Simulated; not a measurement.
**RbGdS2: geometry relaxation (part 1 of 2)**

RbGdS2 (4 atoms in the cell), computed with DFT LDA+U, scalar-relativistic, plane waves, PAW, Ueff = 6 eV on Gd f, spin-polarised.

Figures and captions count atoms from 1; the log counts them from 0 in places.

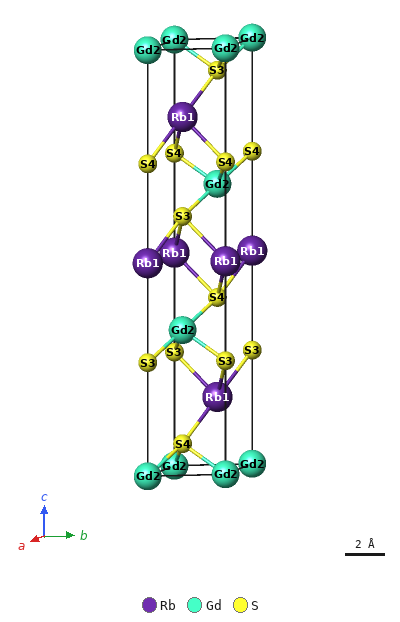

*The input geometry (ball-and-stick view of the cell 3 times as large as that of the calculation, set on its symmetry axes, seen slightly off an axis; atoms are numbered from 1 in the order of the input). An atom can appear more than once, as a periodic image.*

### Input file
```yaml
crystal:
  lattice:
    - [2.0707520216, 1.195549237, 7.517620033]
    - [-2.0707520216, 1.195549237, 7.517620033]
    - [0.0, -2.3910984742, 7.517620033]
  atoms:
    - { symbol: Rb, position: [0.5, 0.5, 0.5] }
    - { symbol: Gd, position: [0.0, 0.0, 0.0], spin: 7.69 }
    - { symbol: S, position: [0.2667, 0.2667, 0.2667] }
    - { symbol: S, position: [0.7333, 0.7333, 0.7333] }
basis:
  ecutwfc: 420
  ecutrho_ratio: 4
kpoints:
  mp_grid: { grid: [6, 6, 6] }
hamiltonian:
  xc: lda
  hubbard: { sites: [{ species: Gd, l: f, u_eff: 6.0 }] }
scf:
  occupations: { method: gaussian, width: 0.05 }
  lower_state_search: "off"
output:
  forces: true
  stress: true
  eigenvalues: true
  populations: true
magnetization:
  spin_polarized: true
relax:
  f_tol: 0.02
  max_steps: 40
  cell: { stress_tol: 0.2, fix: [volume] }
checkpoint:
  read: start.run
  write: ck
  compress: false
  write_wavefunctions: false
  write_every: 100000
```

Hardware: 4 threads of Arm Neoverse V1, 24 GiB of memory available, shared host.

Launch command:
```bash
dft run input.yaml --threads 4 --pin off --max-ram 9216MiB --backend cpu --events-out ev --progress --plain --runs-dir out
```

### The program's output
```
Warning: checkpoint.read: spin seed differs: saved bffcd8ec181f…, current 20e80c76aaf9…; the loaded state replaces the seed-built initial guess (but the starting_ns of a DFT+U solve that opens without the state's occupation matrices), so the run may converge into the producing seed's basin, or, where the symmetry group that follows from this deck's starting moments and starting_ns does not hold the saved magnetisation, lose that magnetisation at its first build. Where atoms have moved since the state was saved, this difference can also decide whether moments are moved with them. A self-consistent run of this deck without the state starts from its starting moments and, under a DFT+U term, its starting_ns
basis.fft_grid_basis auto: the FFT boxes are laid along the combinations [[1, 0, -1], [0, 1, -1], [0, 0, 1]] of the cell's own vectors, 4.142, 4.142 and 7.889 Å long. The dense box has 30×30×54 points. Along the cell's own vectors, as sized, it would have 54×54×54, 3.24 times as many. Of the 12 symmetry operations that the crystal satisfies within crystal.symmetry.tolerance (time reversal apart; of a slab, those that keep its plane) the dense box along the cell's own vectors carries 12, and the one as laid loses 8 of those. basis.fft_grid_basis: typed keeps the cell's own vectors: state it where this run's energies or levels are differenced outside the engine with another run's, or held beside a run that keeps those vectors.
Rb: projections on atomic orbitals take those of the free atom [Ar 3d10] 4s2 4p6 5s1, of charge +0.00 (hamiltonian.pseudopotentials.projection_atoms); the dataset's partial waves leave at most 2.5e-6 of an orbital's norm unspanned inside its sphere
Gd: projections on atomic orbitals take those of the free atom [Kr 4d10] 4f7 5s2 5p6 5d1 6s2, of charge +0.00 (hamiltonian.pseudopotentials.projection_atoms); the dataset's partial waves leave at most 2.5e-4 of an orbital's norm unspanned inside its sphere
S: projections on atomic orbitals take those of the free atom [Ne] 3s2 3p4, of charge +0.00 (hamiltonian.pseudopotentials.projection_atoms); the dataset's partial waves leave at most 1.6e-7 of an orbital's norm unspanned inside its sphere
Engine: dft, aarch64-unknown-linux-gnu
Pseudopotentials: kind: paw
Pseudopotential: Rb, paw, valence charge 9, recommended cutoff 420 eV (normal), Rb.paw
Pseudopotential: Gd, paw, valence charge 18, recommended cutoff 420 eV (normal), Gd.paw
Pseudopotential: S, paw, valence charge 6, recommended cutoff 420 eV (normal), S.paw
Functional definition: SPW92
  exchange = slater_x
  correlation = pw_c
Crystal: 4 atoms, lattice volume = 111.668 Å³
Basis set: ecut = 420 eV, 2161 PW (Γ), FFT grids on a1−a3, a2−a3, a3
Bands: 29, of which v1, the nominal top of the filled ones, is band 20 counted from 1 (19 counted from 0)
Symmetry: 12 space group operations
Space group: R-3m (ITA 166), of the structure as read, at distance tolerance 4.8e-5 Å
Magnetic group: BNS 166.97 (UNI 1327), of the structure as read, at distance tolerance 4.8e-5 Å
k-points: 32 of 216
Non-local potential: Rb, projectors of the file, l = 0: 3, l = 1: 2, l = 2: 2
Non-local potential: Gd, projectors of the file, l = 0: 3, l = 1: 2, l = 2: 2, l = 3: 3
Non-local potential: S, projectors of the file, l = 0: 2, l = 1: 2, l = 2: 2
PAW form: soft (Blöchl's): semilocal exchange-correlation on the pseudo side does not see the compensation charge
PAW frozen core: Rb, regenerated for the run's functional, and the local potential with it (the file was generated under x = pbe(κ = 0.804, μ = 0.2195149727645171), c = pbe(β = 0.06672455060314922))
PAW frozen core: Gd, regenerated for the run's functional, and the local potential with it (the file was generated under x = pbe(κ = 0.804, μ = 0.2195149727645171), c = pbe(β = 0.06672455060314922))
PAW frozen core: S, regenerated for the run's functional, and the local potential with it (the file was generated under x = pbe(κ = 0.804, μ = 0.2195149727645171), c = pbe(β = 0.06672455060314922))
PAW one-centre angular grid: Rb, 110 points (default); XC on 64 Gauss nodes
PAW one-centre angular grid: Gd, 590 points (default); XC on 64 Gauss nodes
PAW one-centre angular grid: S, 110 points (default); XC on 64 Gauss nodes
Initial density: read from a saved state, or passed on in memory by an earlier SCF of this step, an earlier step, the calling program or the single point that the run made first
Starting moments: Σ|m| = 7.69 μB on 1 of 4 sites; this step starts from the density that it was given
Initial wavefunctions: pseudopotential atomic-orbital guess
Functional: x = slater, c = lda
iter 1 solved again at ethr=9.04e-8 eV; its pass at ethr=3.10e-3 eV (dr2=3.53e-5 eV) is discarded
SCF iter   1: F=—  HF=-14044.014607 eV  |F-HF|=—  |Δ(HF+E_count)|=         —  Δρ=3.53e-6 (↑3.30e-6 ↓3.53e-6)  dr2=5.81e-8  dr2_m=7.71e-10  M=7.000 μB ∫|m|=7.182 μB  β_m=0.30  ethr=9.04e-8  ⟨swp⟩=4.0  Hψ=14551  notcnv=0
preconditioner: auto → Resta (q_TF=auto, 2.290 Å⁻¹)  ε∞=4.0  [insulator: Δε(μ)=1.840 eV  Ē_g=11.514 eV  σ=0.050 eV  W_gap=1.00  n_scr=28 (ndim 8)  ℏωp=19.9 eV  f_vac=0.030  D(μ)=0.00/eV (n_scr^D=0)  ε∞_Penn≈4.0]
spin=Collinear: Resta preconditioning applied to the charge; magnetization (m = ρ↑ − ρ↓) channel mixes plain (no charge-response kernel on spin).
SCF iter   2: F=-14044.014607 eV  HF=-14044.014607 eV  |F-HF|=1.88e-9  |Δ(HF+E_count)|=   3.24e-9  Δρ=2.39e-6 (↑2.12e-6 ↓2.39e-6)  dr2=2.57e-8  dr2_m=2.55e-10  M=7.000 μB ∫|m|=7.182 μB  ethr=1.49e-10  ⟨swp⟩=8.0  Hψ=8644  notcnv=0
SCF 1 converged in 2 iterations: F = -14044.014607 eV  dr2 = 2.57e-8
  greatest PAW one-centre occupation: 0.997 electrons in one spin orbital (limit 2), on the Gd atom at site 1 (counted from 0), in its partial waves of l = 0
relax step   1: F+E_penalty+E_count = -14044.01460731 eV  Δ(F+E_penalty+E_count) = +0.000e0 eV  max|allowed force component| = 4.497e-1 eV/Å  Δτ_max = 0.0000 Å  P = -3.774 GPa  Ω = 111.668 Å³  fix = [volume]  reactions: volume -3.774 GPa  (2 SCF iters, dr2 threshold 1.00e-7 eV, accepted)
Basis set: ecut = 420 eV, 2173 PW (Γ), FFT grids on a1−a3, a2−a3, a3
Initial density: handed on by an earlier stage of this run
Initial wavefunctions: those handed on with the density
iter 1 solved again at ethr=4.06e-5 eV; its pass at ethr=3.10e-3 eV (dr2=1.58e-2 eV) is discarded
SCF iter   1: F=—  HF=-14044.032697 eV  |F-HF|=—  |Δ(HF+E_count)|=         —  Δρ=1.68e-3 (↑1.53e-3 ↓1.68e-3)  dr2=1.60e-2  dr2_m=1.23e-3  M=7.000 μB ∫|m|=7.169 μB  β_m=0.30  ethr=4.06e-5  ⟨swp⟩=1.8  Hψ=10534  notcnv=0
preconditioner: auto → Resta (q_TF=auto, 2.290 Å⁻¹)  ε∞=3.9  [insulator: Δε(μ)=1.933 eV  Ē_g=11.590 eV  σ=0.050 eV  W_gap=1.00  n_scr=28 (ndim 8)  ℏωp=19.9 eV  f_vac=0.036  D(μ)=0.00/eV (n_scr^D=0)  ε∞_Penn≈3.9]
spin=Collinear: Resta preconditioning applied to the charge; magnetization (m = ρ↑ − ρ↓) channel mixes plain (no charge-response kernel on spin).
SCF iter   2: F=—  HF=-14044.030557 eV  |F-HF|=—  |Δ(HF+E_count)|=   2.14e-3  Δρ=1.18e-3 (↑1.11e-3 ↓1.18e-3)  dr2=6.66e-3  dr2_m=6.41e-4  M=7.000 μB ∫|m|=7.167 μB  β_m=0.59  ethr=4.06e-5  ⟨swp⟩=1.6  Hψ=2077  notcnv=0
SCF iter   3: F=—  HF=-14044.029043 eV  |F-HF|=—  |Δ(HF+E_count)|=   1.51e-3  Δρ=2.53e-4 (↑2.53e-4 ↓2.35e-4)  dr2=2.58e-4  dr2_m=1.86e-5  M=7.000 μB ∫|m|=7.165 μB  β_m=0.54  ethr=1.71e-5  ⟨swp⟩=2.1  Hψ=2669  notcnv=0
SCF iter   4: F=—  HF=-14044.028959 eV  |F-HF|=—  |Δ(HF+E_count)|=   8.39e-5  Δρ=9.42e-5 (↑9.34e-5 ↓9.42e-5)  dr2=3.28e-5  dr2_m=1.07e-6  M=7.000 μB ∫|m|=7.164 μB  β_m=0.66  ethr=6.62e-7  ⟨swp⟩=2.0  Hψ=3401  notcnv=0
SCF iter   5: F=—  HF=-14044.028955 eV  |F-HF|=—  |Δ(HF+E_count)|=   4.24e-6  Δρ=2.47e-5 (↑2.47e-5 ↓2.44e-5)  dr2=2.87e-6  dr2_m=8.21e-8  M=7.000 μB ∫|m|=7.164 μB  β_m=0.76  ethr=8.41e-8  ⟨swp⟩=2.1  Hψ=2367  notcnv=0
iter 6 did not close the SCF: its close was put off until two iterations running show no level that it waits for move by more than its bar (scf_convergence_deferred on its scf_iter line)
SCF iter   6: F=-14044.028954 eV  HF=-14044.028954 eV  |F-HF|=3.72e-8  |Δ(HF+E_count)|=   2.22e-7  Δρ=6.14e-6 (↑5.82e-6 ↓6.14e-6)  dr2=1.76e-7  dr2_m=4.40e-9  M=7.000 μB ∫|m|=7.164 μB  β_m=0.86  ethr=1.03e-9  ⟨swp⟩=8.0  Hψ=8824  notcnv=0
iter 7 did not close the SCF: its close was put off until two iterations running show no level that it waits for move by more than its bar (scf_convergence_deferred on its scf_iter line)
SCF iter   7: F=-14044.028954 eV  HF=-14044.028954 eV  |F-HF|=5.38e-9  |Δ(HF+E_count)|=   5.54e-8  Δρ=1.48e-6 (↑1.48e-6 ↓1.40e-6)  dr2=1.75e-8  dr2_m=1.27e-10  M=7.000 μB ∫|m|=7.164 μB  β_m=0.93  ethr=4.50e-10  ⟨swp⟩=2.2  Hψ=5761  notcnv=0
SCF iter   8: F=-14044.028954 eV  HF=-14044.028954 eV  |F-HF|=7.28e-12  |Δ(HF+E_count)|=   1.99e-9  Δρ=3.00e-7 (↑3.00e-7 ↓2.82e-7)  dr2=4.86e-10  dr2_m=7.68e-12  M=7.000 μB ∫|m|=7.164 μB  ethr=4.50e-11  ⟨swp⟩=1.4  Hψ=4757  notcnv=0
SCF 2 converged in 8 iterations: F = -14044.028954 eV  dr2 = 4.86e-10
relax step   2: F+E_penalty+E_count = -14044.02895445 eV  Δ(F+E_penalty+E_count) = -1.435e-2 eV  max|allowed force component| = 3.709e-1 eV/Å  Δτ_max = 0.1112 Å  P = -2.175 GPa  Ω = 111.668 Å³  fix = [volume]  reactions: volume -2.175 GPa  (8 SCF iters, dr2 threshold 4.00e-7 eV, accepted)
Basis set: ecut = 420 eV, 2197 PW (Γ), FFT grids on a1−a3, a2−a3, a3
iter 1 solved again at ethr=5.86e-6 eV; its pass at ethr=3.10e-3 eV (dr2=2.29e-3 eV) is discarded
SCF iter   1: F=—  HF=-14044.049556 eV  |F-HF|=—  |Δ(HF+E_count)|=         —  Δρ=1.12e-3 (↑1.11e-3 ↓1.12e-3)  dr2=2.14e-3  dr2_m=9.61e-4  M=7.000 μB ∫|m|=7.171 μB  β_m=0.30  ethr=5.86e-6  ⟨swp⟩=2.4  Hψ=11484  notcnv=0
preconditioner: auto → Resta (q_TF=auto, 2.290 Å⁻¹)  ε∞=3.9  [insulator: Δε(μ)=1.878 eV  Ē_g=11.601 eV  σ=0.050 eV  W_gap=1.00  n_scr=28 (ndim 8)  ℏωp=19.9 eV  f_vac=0.034  D(μ)=0.00/eV (n_scr^D=0)  ε∞_Penn≈3.9]
spin=Collinear: Resta preconditioning applied to the charge; magnetization (m = ρ↑ − ρ↓) channel mixes plain (no charge-response kernel on spin).
SCF iter   2: F=—  HF=-14044.049455 eV  |F-HF|=—  |Δ(HF+E_count)|=   1.00e-4  Δρ=8.09e-4 (↑8.09e-4 ↓8.03e-4)  dr2=1.02e-3  dr2_m=4.95e-4  M=7.000 μB ∫|m|=7.171 μB  β_m=0.65  ethr=5.48e-6  ⟨swp⟩=1.0  Hψ=1857  notcnv=0
SCF iter   3: F=—  HF=-14044.049424 eV  |F-HF|=—  |Δ(HF+E_count)|=   3.12e-5  Δρ=8.97e-5 (↑8.97e-5 ↓7.43e-5)  dr2=2.45e-5  dr2_m=1.53e-6  M=7.000 μB ∫|m|=7.172 μB  β_m=0.59  ethr=2.61e-6  ⟨swp⟩=2.1  Hψ=3086  notcnv=0
SCF iter   4: F=—  HF=-14044.049419 eV  |F-HF|=—  |Δ(HF+E_count)|=   5.19e-6  Δρ=3.55e-5 (↑3.55e-5 ↓3.24e-5)  dr2=3.95e-6  dr2_m=6.70e-8  M=7.000 μB ∫|m|=7.173 μB  β_m=0.76  ethr=6.28e-8  ⟨swp⟩=2.1  Hψ=3044  notcnv=0
SCF iter   5: F=-14044.049419 eV  HF=-14044.049419 eV  |F-HF|=1.08e-7  |Δ(HF+E_count)|=   2.91e-7  Δρ=8.19e-6 (↑8.19e-6 ↓5.94e-6)  dr2=2.40e-7  dr2_m=1.07e-8  M=7.000 μB ∫|m|=7.173 μB  ethr=1.03e-9  ⟨swp⟩=5.4  Hψ=9488  notcnv=0
SCF 3 converged in 5 iterations: F = -14044.049419 eV  dr2 = 2.40e-7
relax step   3: F+E_penalty+E_count = -14044.04941913 eV  Δ(F+E_penalty+E_count) = -2.046e-2 eV  max|allowed force component| = 5.964e-3 eV/Å  Δτ_max = 0.0496 Å  P = -2.912 GPa  Ω = 111.668 Å³  fix = [volume]  reactions: volume -2.912 GPa  (5 SCF iters, dr2 threshold 4.00e-7 eV, accepted)
Initial wavefunctions: pseudopotential atomic-orbital guess (no wavefunctions were taken with the density)
iter 1 solved again at ethr=8.37e-8 eV; its pass at ethr=3.10e-3 eV (dr2=3.26e-5 eV) is discarded
SCF iter   1: F=—  HF=-14044.049430 eV  |F-HF|=—  |Δ(HF+E_count)|=         —  Δρ=9.60e-6 (↑9.17e-6 ↓9.60e-6)  dr2=2.56e-7  dr2_m=2.18e-8  M=7.000 μB ∫|m|=7.173 μB  β_m=0.30  ethr=8.37e-8  ⟨swp⟩=4.0  Hψ=14564  notcnv=0
preconditioner: auto → Resta (q_TF=auto, 2.290 Å⁻¹)  ε∞=3.9  [insulator: Δε(μ)=1.870 eV  Ē_g=11.591 eV  σ=0.050 eV  W_gap=1.00  n_scr=28 (ndim 8)  ℏωp=19.9 eV  f_vac=0.034  D(μ)=0.00/eV (n_scr^D=0)  ε∞_Penn≈3.9]
spin=Collinear: Resta preconditioning applied to the charge; magnetization (m = ρ↑ − ρ↓) channel mixes plain (no charge-response kernel on spin).
SCF iter   2: F=—  HF=-14044.049430 eV  |F-HF|=—  |Δ(HF+E_count)|=   7.26e-7  Δρ=7.08e-6 (↑5.91e-6 ↓7.08e-6)  dr2=1.37e-7  dr2_m=8.86e-9  M=7.000 μB ∫|m|=7.173 μB  β_m=0.47  ethr=6.57e-10  ⟨swp⟩=2.0  Hψ=2949  notcnv=0
SCF iter   3: F=—  HF=-14044.049430 eV  |F-HF|=—  |Δ(HF+E_count)|=   2.07e-8  Δρ=2.86e-6 (↑2.49e-6 ↓2.86e-6)  dr2=3.03e-8  dr2_m=9.09e-10  M=7.000 μB ∫|m|=7.173 μB  β_m=0.62  ethr=3.51e-10  ⟨swp⟩=2.0  Hψ=2471  notcnv=0
SCF iter   4: F=—  HF=-14044.049430 eV  |F-HF|=—  |Δ(HF+E_count)|=   9.44e-9  Δρ=5.20e-7 (↑4.56e-7 ↓5.20e-7)  dr2=1.08e-9  dr2_m=3.09e-11  M=7.000 μB ∫|m|=7.173 μB  β_m=0.68  ethr=7.77e-11  ⟨swp⟩=2.1  Hψ=2764  notcnv=0
SCF iter   5: F=-14044.049430 eV  HF=-14044.049430 eV  |F-HF|=7.28e-11  |Δ(HF+E_count)|=  4.80e-10  Δρ=2.40e-7 (↑1.65e-7 ↓2.40e-7)  dr2=6.38e-11  dr2_m=1.10e-11  M=7.000 μB ∫|m|=7.173 μB  ethr=1.64e-12  ⟨swp⟩=5.3  Hψ=6712  notcnv=0
SCF 4 converged in 5 iterations: F = -14044.049430 eV  dr2 = 6.38e-11
relax step   4: F+E_penalty+E_count = -14044.04942962 eV  Δ(F+E_penalty+E_count) = -1.050e-5 eV  max|allowed force component| = 6.025e-3 eV/Å  Δτ_max = 0.0000 Å  P = -2.912 GPa  Ω = 111.668 Å³  fix = [volume]  reactions: volume -2.912 GPa  stress off target by 7.81e-2 GPa on what of the cell is left free  SCF on the basis re-selected at this cell (its energy is not comparable with the rows above)  (5 SCF iters)
```
